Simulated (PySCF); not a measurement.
C6H8Si (SMILES C=C=CCC#C[SiH3])

```xyz
15

C    -3.5927   -0.1054    0.4543
C    -2.5173   -0.1373   -0.2652
C    -1.4368   -0.1966   -0.9781
C    -0.3113   -1.1673   -0.7081
C     0.9219   -0.4476   -0.4518
C     1.9315    0.1816   -0.2574
Si    3.4907    1.1177    0.0414
H    -4.4610   -0.6974    0.2105
H    -3.6725    0.5254    1.3254
H    -1.2858    0.4793   -1.8097
H    -0.1679   -1.8123   -1.5830
H    -0.5560   -1.7958    0.1526
H     4.3864    0.2883    0.8530
H     4.1056    1.4149   -1.2560
H     3.1607    2.3604    0.7446
```

Geometry: GFN2-xTB.

The calculation used CAM-B3LYP/def2-SVPD, SCF density, gas phase in PySCF 2.14.0.

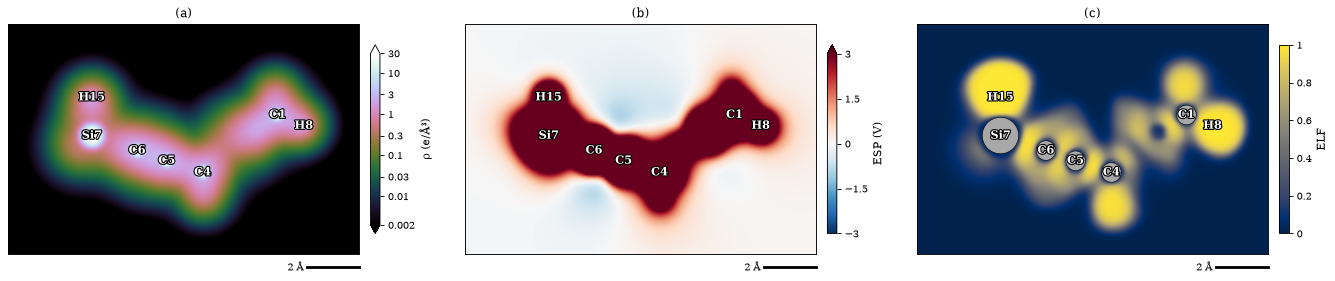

Figure 1. (a) total electron density; (b) electrostatic potential; (c) ELF on the plane of atoms C6, Si7 and H15. Grey discs cover the atomic cores in the ELF map.

What does the map show?

Atoms in the plane: C, Si and H.
C–C (1.21 Å): ρ at the midpoint is about 2.7 e/Å³; the ELF peaks at about 0.85 between the atoms (a multiple bond).
C–Si (1.84 Å): ρ is about 0.94 e/Å³ halfway; the ELF peaks at about 0.95 between the atoms: localised, covalent bonding.
C–H (1.08 Å): the density is about 2 e/Å³ at the midpoint; the ELF climbs to about 1 towards the hydrogen, as it does in any bond to H: an ordinary covalent bond to hydrogen.
Si–H (1.47 Å): ρ at the midpoint is about 0.8 e/Å³; the ELF climbs to about 1 towards the hydrogen.
In this plane, outside the dense part of the molecule, the potential is most negative (−0.9 V) near C6.

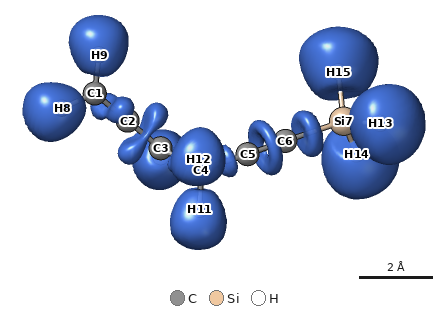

Figure 2. Isosurface of the electron localisation function at 0.85 (blue), seen at a tilt. Only the valence region is drawn (cores and ρ < 0.01 e/Å³ removed).

Describe the localisation domains.

The ELF exceeds this value in five regions between bonded C–C atoms (shared pairs), one region between bonded C–Si atoms (shared pairs) and eight regions around hydrogen nuclei.

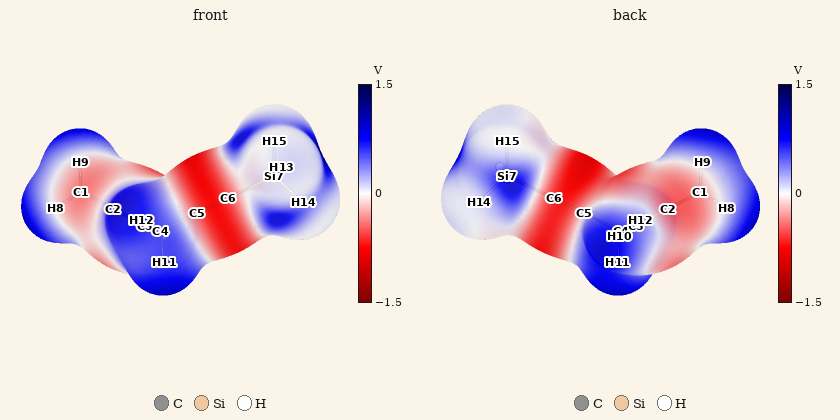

Figure 3. The molecular electrostatic potential painted on the density surface at 0.002 e/bohr³, seen from the front and from behind; red is negative and blue positive.

Which sites attract a positive test charge, and which a negative one?

A positive charge is drawn to the negative regions and a negative charge to the positive ones. The most negative region (about −0.8 V) lies over C5 and C6, the most positive (about +1.3 V) over Si7.

What dipole moment does the calculation give?

Its dipole moment is 0.99 D.

Cost: the TDDFT CAM-B3LYP/def2-SVPD run behind this (15 atoms in its input) took 90 s (wall time) on one thread of Arm Neoverse N1, with a peak memory of 0.94 GiB. The host was shared with other jobs, which can slow a run.
